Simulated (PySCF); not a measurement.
**Excited-state calculation of C5H10Si**

C5H10Si, computed with TDDFT PBE0/def2-SVPD, vertical, gas phase, core orbitals frozen in the response (PySCF 2.14.0).

The geometry comes from this level: GFN2-xTB. It belongs to a series of runs on one base structure; here: PBE0/def2-SVPD; 6 states; level_shift 0.2; aux def2-qzvpp-jkfit.

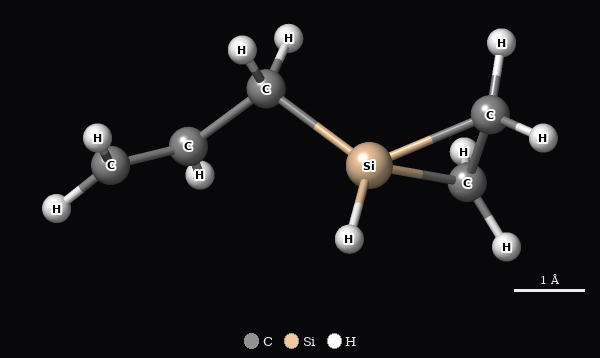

**Figure 1.** The input geometry (ball-and-stick view, seen at a tilt).

**Input**
```
{"job": {"kind": "uv", "xc": "PBE0", "basis": "def2-SVPD", "nstates": 6, "ntriplets": 0, "tda": false, "scf": {"level_shift": 0.2, "aux": "def2-qzvpp-jkfit"}}, "charge": 0, "multiplicity": 1}
C      2.719089    -1.311851     0.371081
C      1.470949    -1.305106    -0.060526
C      0.310752    -0.792331     0.716829
Si    -0.272633     0.881002     0.022471
C     -2.086151     1.355193     0.204423
C     -1.687897     0.923573    -1.220036
H      2.977252    -0.956520     1.355814
H      3.533109    -1.675648    -0.232265
H      1.239202    -1.663019    -1.055486
H      0.589009    -0.678196     1.764972
H     -0.514355    -1.503894     0.665026
H      0.737058     1.928107    -0.025764
H     -2.785241     0.706149     0.713141
H     -2.364616     2.392776     0.316438
H     -2.143678     0.009741    -1.576272
H     -1.729448     1.698966    -1.971254
```

The first line tells a small driver script what to run in PySCF; the rest is the geometry in Å.

Run as:
```bash
OMP_NUM_THREADS=1 python <driver script> task.json out
```

**Output**
```
final grid: 121688 points
cycle   1  E = -485.3632153971  dE =  4.859e-01  |g| = 3.229e-01  |ddm| = 5.306e+00
cycle   2  E = -485.3850150942  dE = -2.180e-02  |g| = 2.136e-01  |ddm| = 8.918e-01
cycle   3  E = -485.3969441678  dE = -1.193e-02  |g| = 2.767e-02  |ddm| = 3.369e-01
cycle   4  E = -485.3972058707  dE = -2.617e-04  |g| = 1.409e-02  |ddm| = 1.028e-01
cycle   5  E = -485.3972644085  dE = -5.854e-05  |g| = 2.768e-03  |ddm| = 3.337e-02
cycle   6  E = -485.3972674505  dE = -3.042e-06  |g| = 1.148e-03  |ddm| = 1.405e-02
cycle   7  E = -485.3972679864  dE = -5.359e-07  |g| = 3.319e-04  |ddm| = 5.337e-03
cycle   8  E = -485.3972680509  dE = -6.446e-08  |g| = 1.080e-04  |ddm| = 2.335e-03
cycle   9  E = -485.3972680602  dE = -9.320e-09  |g| = 4.127e-05  |ddm| = 9.380e-04
cycle  10  E = -485.3972680617  dE = -1.530e-09  |g| = 1.459e-05  |ddm| = 3.818e-04
cycle  11  E = -485.3972680620  dE = -2.419e-10  |g| = 6.693e-06  |ddm| = 1.537e-04
level shift removed, Fock matrix diagonalised once more
converged SCF energy = -485.3972680620

Static polarisability (au): isotropic 89.024, principal 71.609 75.057 120.405

Singlet excitations
state   eV       nm        f      main configurations
  1   5.8229    212.9   0.15894   H->L 0.96
  2   6.3957    193.9   0.03264   H->L+1 0.60, H->L+3 0.24, H->L+2 0.08
  3   6.4678    191.7   0.11196   H-1->L 0.65, H->L+3 0.22
  4   6.5037    190.6   0.06201   H->L+2 0.40, H->L+1 0.32, H->L+3 0.18
  5   6.6641    186.0   0.02081   H->L+2 0.46, H->L+3 0.31, H-1->L 0.11
  6   6.8088    182.1   0.00431   H->L+4 0.93
```

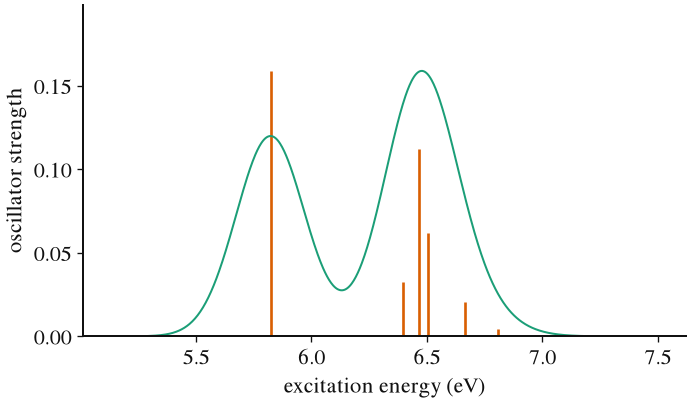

**Figure 2.** Computed excitations as sticks (degenerate states added up, dark ones marked on the axis), with a Gaussian envelope of 0.35 eV full width at half maximum, scaled to the tallest. Of the 6 states the lowest lies at 5.82 eV (f = 0.159); the strongest line is at 5.82 eV, or 213 nm (f = 0.159).

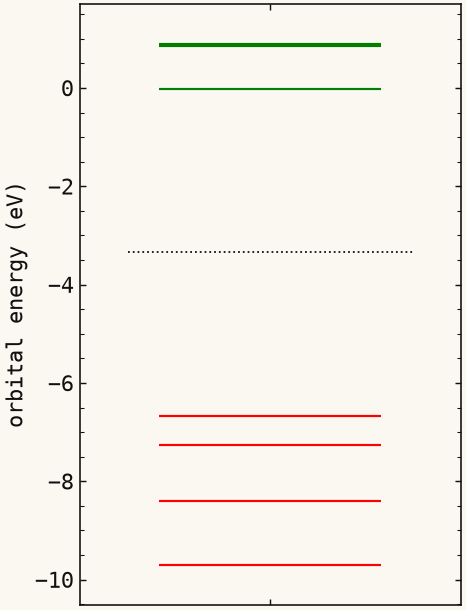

**Figure 3.** Orbital energies near the frontier; the dotted line parts filled from empty levels, and levels within 0.02 eV of each other stand side by side. Highest filled −6.67 eV, lowest empty −0.02 eV, 6.65 eV apart.

**Key numbers**

```tsv
quantity	value
outcome	converged
total energy	−485.397268 hartree
HOMO	−6.67 eV
LUMO	−0.02 eV
dipole moment	0.44 D
mean polarisability	89.02 a.u.
lowest excitation	5.82 eV
hardware	1 CPU thread, shared host
wall time	27 s
peak memory	0.75 GiB
```

Settings chosen away from the usual ones: PBE0/def2-SVPD; 6 states; level_shift 0.2; aux def2-qzvpp-jkfit.

Hardware used: one thread of Intel Xeon Platinum 8488C. The machine was shared with other jobs.
